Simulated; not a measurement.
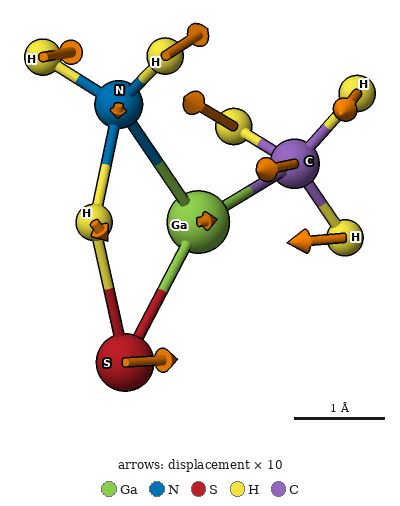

This is a constrained relaxation of CH6GaNS. The starting structure is drawn; orange arrows show the displacements, 10 times their true length. The two geometries are superimposed by the best rigid fit.

The picture is a ball-and-stick view, seen from a free direction.

The reaction that was planned forms N2–H4 and breaks Ga1–N2, S3–H4 (atoms numbered from 1 in input order).

All numbers below come from an electronic-structure code, RKS PBE0-D4/def2-SVP. Settings: held fixed: the distance between atoms 2 (N) and 4 (H), the distance between atoms 1 (Ga) and 2 (N), the distance between atoms 3 (S) and 4 (H), counting from 1; force threshold 0.04 eV/Å; at most 150 steps.

### Which element moves most?

Hydrogen: up to 0.12 Å, against 0.09 Å for carbon.

### What happened in the run?

After 3 geometry steps the energy has fallen by 2.64 kcal/mol. Largest force component: 1.2 eV/Å at the start, 0.038 eV/Å at the end. The atom that moves furthest after the best rigid fit is an H atom (0.12 Å). Largest moves by element: H 0.12 Å, C 0.09 Å, S 0.08 Å, Ga 0.03 Å, N 0.02 Å. Some distances before and after: C–Ga 2.052 → 1.946 Å, Ga–S 2.170 → 2.128 Å, C–H 1.092 → 1.101 Å. Bond angles that change, for instance: Ga–N–H 124.3° → 120.0°, Ga–N–H 123.4° → 119.9°.

The PBE0-D4/def2-SVP run behind this (10 atoms in its input) took 23 s of wall time on 4 threads of Intel Xeon at 2.5 GHz. Launch command: `dft run in.yaml --threads 4 --pin off --events-out ev --progress --plain --max-ram 9574MiB`. The host was shared with other jobs. The program was a development build.
